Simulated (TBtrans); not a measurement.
# Five atomic layers of GaAs(001), As-terminated, between Ag(100) leads: one junction, two ways to compute it

The conductance of five atomic layers of GaAs(001), As-terminated, between Ag(100) leads, counted for one cell of the surface net, at zero bias, for electrons of each energy, on one geometry (PBE, SIESTA), by DZP basis; SZP basis. SZ, SZP and DZP are atomic-orbital bases of growing size. To fit on one net, parts of the stack are strained in the plane by up to 2.1 %. Both spins are treated alike.

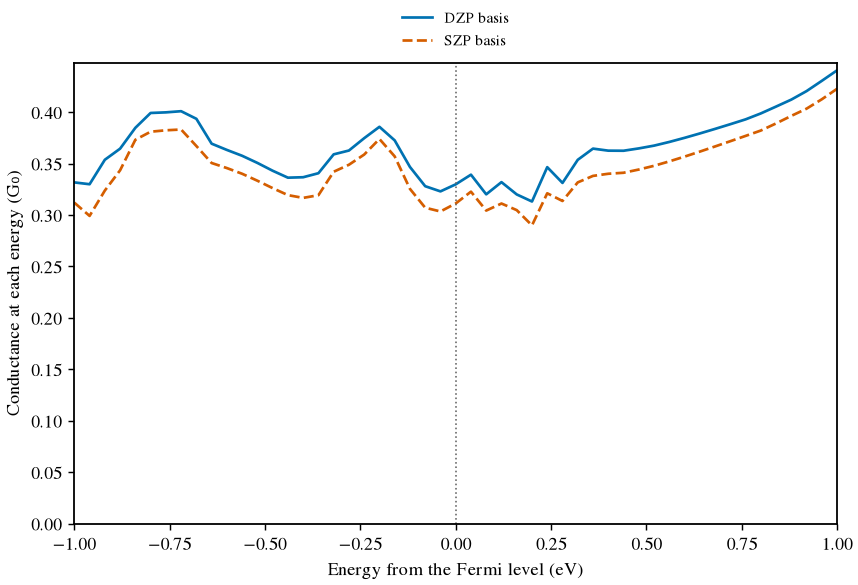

| run | conductance at the Fermi level (G₀ = 2e²/h) |
| --- | --- |
| DZP basis | 0.330 |
| SZP basis | 0.311 |

At the Fermi level the conductances lie within 6 % of each other. Over the whole window the curves differ from the first one by 0.02 (root mean square). The largest difference from the first one anywhere in the window is 0.031 G₀. PBE makes the gap of a semiconductor too small, which as a rule lets too much through.

Measured cost of this study's runs, whether or not they are used above (TBtrans, transmission, PBE, Ga2Ag26As3, 31 atoms, k-mesh 6×6×2, transverse mesh 12×12), all on 4 MPI ranks of Arm Neoverse V2, shared host:

| basis | wall time |
| --- | --- |
| DZP | 5.7 min |
| SZP | 1.9 min |

Each time is that of one step. Some steps read the files of earlier runs, which need not all be listed here.
